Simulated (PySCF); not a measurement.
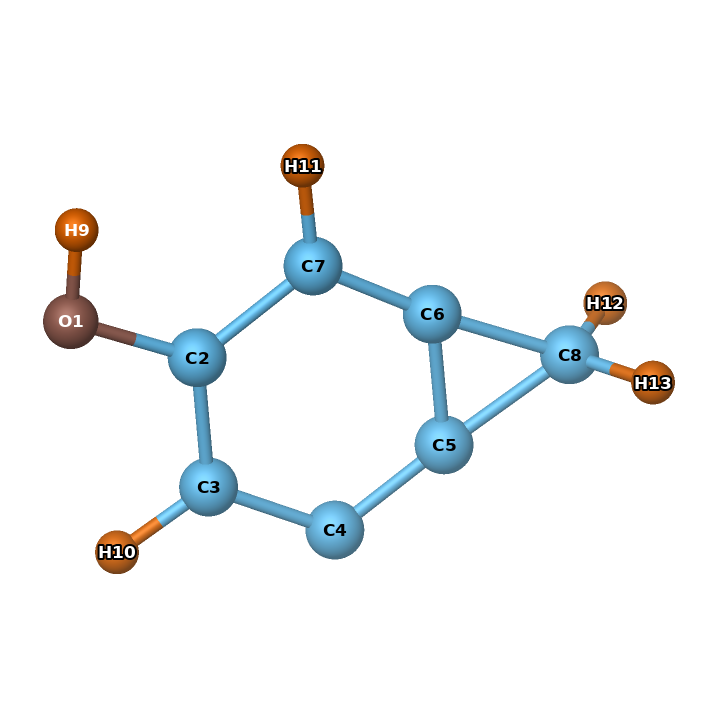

Charge 0, doublet. The computed structure is the end point of a GFN2-xTB optimisation. No frequency run is at hand to confirm it as a minimum. Method: UKS B3LYP, pcH-1 on C H O, non-relativistic (PySCF 2.14.0).

Give the isotropic hyperfine couplings (Fermi-contact term alone) of O1, C2, C3, C4, C5, C6, C7, C8, H9, H10, H11, H12, H13.

```json
{"atom": "O1", "isotope": "17O", "a_iso (MHz)": "−7.9"}
{"atom": "C2", "isotope": "13C", "a_iso (MHz)": "26.0"}
{"atom": "C3", "isotope": "13C", "a_iso (MHz)": "45.7"}
{"atom": "C4", "isotope": "13C", "a_iso (MHz)": "405.4"}
{"atom": "C5", "isotope": "13C", "a_iso (MHz)": "46.3"}
{"atom": "C6", "isotope": "13C", "a_iso (MHz)": "38.9"}
{"atom": "C7", "isotope": "13C", "a_iso (MHz)": "−11.9"}
{"atom": "C8", "isotope": "13C", "a_iso (MHz)": "1.6"}
{"atom": "H9", "isotope": "1H", "a_iso (MHz)": "7.1"}
{"atom": "H10", "isotope": "1H", "a_iso (MHz)": "40.9"}
{"atom": "H11", "isotope": "1H", "a_iso (MHz)": "23.8"}
{"atom": "H12", "isotope": "1H", "a_iso (MHz)": "5.8"}
{"atom": "H13", "isotope": "1H", "a_iso (MHz)": "5.7"}
```

The PySCF run behind this (13 atoms in its input) took 54 s of wall time on one thread of Arm Neoverse V1, with a peak memory of 1 GiB. The host was shared with other jobs, which can slow a run.
